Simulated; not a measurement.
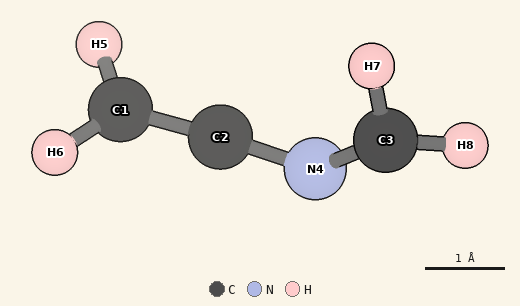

This is the input geometry for a relaxation of C$_{3}$H$_{4}$N (charge −1). Style: ball-and-stick. Shown at a tilt.



Computed with an electronic-structure code, RKS PBE-D4/def2-SVPD.

Input
```yaml
crystal:
  periodic: [false, false, false]
  atoms:
    - {symbol: C, position_ang: [-0.498525, 1.717561, -0.188481]}
    - {symbol: C, position_ang: [-0.444029, 0.386096, -0.045064]}
    - {symbol: C, position_ang: [0.568971, -1.739590, 0.421486]}
    - {symbol: N, position_ang: [-0.500706, -0.888167, 0.077407]}
    - {symbol: H, position_ang: [-0.370820, 2.206060, -1.156715]}
    - {symbol: H, position_ang: [-0.704444, 2.386868, 0.649504]}
    - {symbol: H, position_ang: [1.532275, -1.379981, 0.163946]}
    - {symbol: H, position_ang: [0.446833, -2.724759, 0.049833]}
basis:
  gaussian: {orbitals: def2-SVPD}
total_charge: -1
hamiltonian: {xc: pbe, dispersion: d4}
relax: {f_tol: 0.03, max_steps: 250}
```

Command:
```bash
dft run in.yaml --threads 2 --pin off --events-out ev --progress --plain --max-ram 4352MiB
```

Q: Predict the outcome.

A: The largest moves after the best rigid fit, 0.61 Å, are those of C2 and H8. Largest moves by element: H 0.61 Å, C 0.61 Å, N 0.25 Å. Some distances before and after: C3–N4 1.410 → 1.317 Å, C3–H7 1.060 → 1.113 Å, C3–H8 1.060 → 1.104 Å, C1–H6 1.092 → 1.116 Å. Among the angles between lasting bonds that change: C1–C2–N4 175.1° → 136.9°, C2–N4–C3 126.2° → 137.4°, H7–C3–H8 109.6° → 117.9°. Over 18 accepted moves (19 points after the start) the energy falls by 0.440 eV. The largest force component goes from 2.1 to 0.013 eV/Å. The line search rejected the trial step at point 6 of the run, counted from 0. The run took 27 s on 2 threads of Arm Neoverse V2, on a shared host.

The structure at the end:

```xyz
8

C    -0.5185    1.6678   -0.2398
C    -0.3946    0.3778   -0.6503
C     0.5556   -1.6485    0.2848
N    -0.3606   -0.7831   -0.0993
H    -0.5864    2.5069   -0.9538
H    -0.5572    1.9475    0.8403
H     1.6447   -1.4502    0.1707
H     0.2467   -2.6541    0.6193
```

After the run, drawn alike:

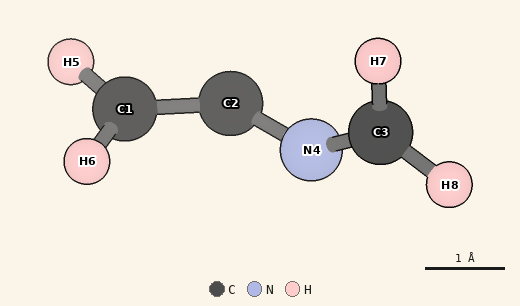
